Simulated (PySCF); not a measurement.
```xyz
2

Zn    0.0000    0.0000   -1.9066
At    0.0000    0.0000    0.5804
```

Core potentials replace the inner electrons of At.

All numbers below come from PySCF 2.14.0, PBE0/def2-SVP, non-relativistic Hamiltonian with scalar-relativistic core potentials where named, at a bond length of 2.487 Å.

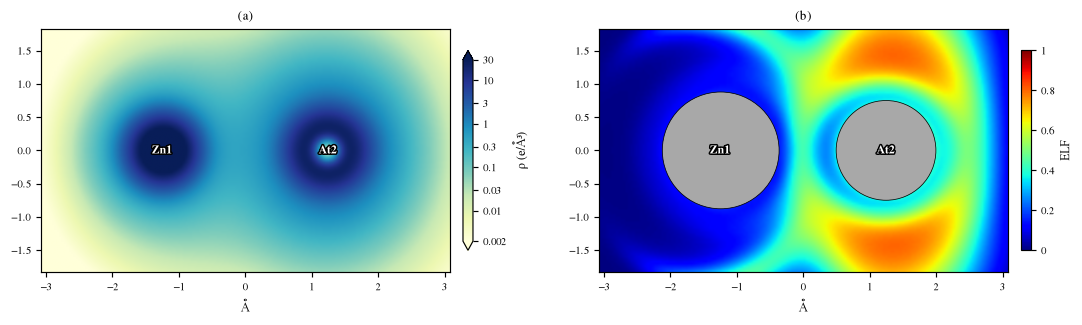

ZnAt (charge +1). (a) electron density; (b) electron localisation function on a plane that holds the molecular axis. Grey discs cover the atomic cores in the ELF map.

Describe what can be read from this map.

- Atoms in the plane: Zn and At.
- Zn–At (2.49 Å): ρ at the midpoint is about 0.47 e/Å³; the ELF is about 0.45 at the midpoint.
- The ELF also peaks beside At2, away from the bonds: lone-pair regions.
